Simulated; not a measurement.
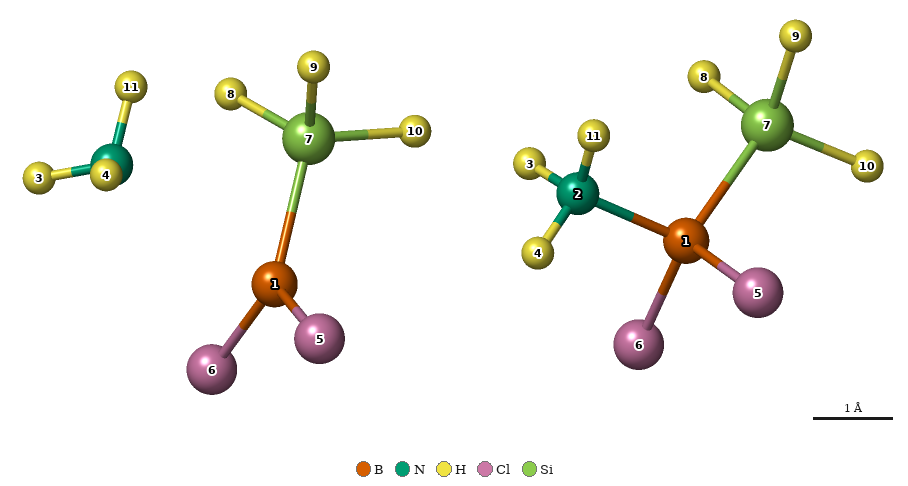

Two geometries of BSiNH$_{6}$Cl$_{2}$, drawn at one scale. One is the start of a relaxation, the other its converged end. Style: ball-and-stick. Shown at a tilt.

Computed with RKS PBE-D4/6-31G* in the program. Settings: no spin polarisation; force threshold 0.03 eV/Å; at most 50 steps.

Which one is relaxed?

Answer. The right one is the relaxed one. The run was meant to prepare an end point of a later path (reaction) calculation, from a guessed geometry; whether the relaxed structure still is that end point isn't judged here. H4 moves most after the best rigid fit: 1.15 Å. Largest moves by element: H 1.15 Å, B 0.83 Å, Cl 0.67 Å, N 0.40 Å, Si 0.24 Å. Among the contacts that change: B1–N2 2.734 → 1.639 Å, B1–Cl6 1.774 → 1.859 Å, B1–Cl5 1.778 → 1.860 Å, B1–Si7 1.971 → 2.043 Å. New bonds form, among them: B1–N2 (2.73 → 1.64 Å). Bond angles that change, for instance: Cl5–B1–Si7 120.9° → 112.5°, Cl5–B1–Cl6 117.7° → 113.7°, H8–Si7–H9 108.2° → 105.8°. Over 12 geometry steps the energy falls by 97.8 kJ/mol. The largest force component goes from 0.69 to 0.027 eV/Å.

Limits of the set-up: the start holds two separate molecules, 2.3 Å apart at their closest, whose relative position is a soft coordinate.

The PBE-D4/6-31G* relaxation behind this (11 atoms in its input) took 16 s of wall time on 2 threads of Intel Xeon 6975P-C (Granite Rapids), with a peak memory of 0.17 GiB. The command was `dft run input.yaml --threads 2 --pin off --max-ram 3072MiB --backend cpu --events-out ev --progress --plain --runs-dir out`. The host was shared, and the program was a development build.
